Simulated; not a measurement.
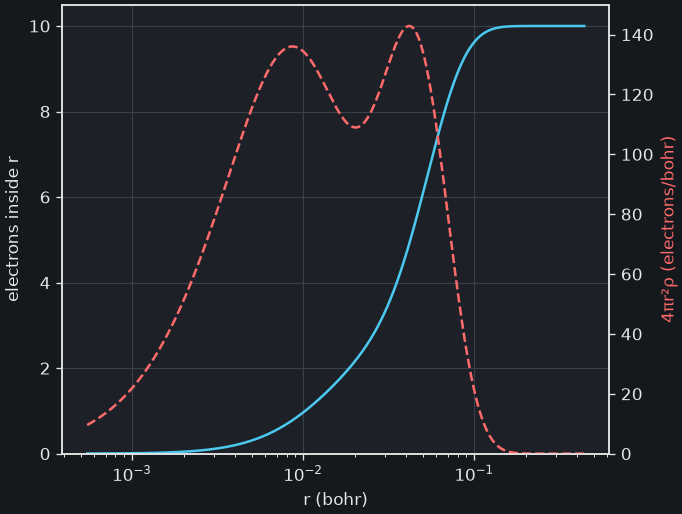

The uranium ion U⁸²⁺ in the configuration [Ne]. Theory: Dirac Kohn-Sham, LDA (Slater exchange, Perdew-Wang correlation), spin-unpolarised, spherical densities, finite nucleus (computed with the in-house radial solver).

The plot shows the number of electrons inside radius r (solid) and the radial density 4πr²ρ (dashed).

Q: Describe it and give its main numbers.

Answer: The count levels off at 10 electrons. Half of them lie within 0.0423 bohr, 90 % within 0.0816 bohr and 99 % within 0.123 bohr. The radial density has a minimum at 0.0202 bohr, where the count stands at 2.2; this parts the shells that the density resolves.

Timing: the run behind this took 0.04 s on one thread (processor not recorded).
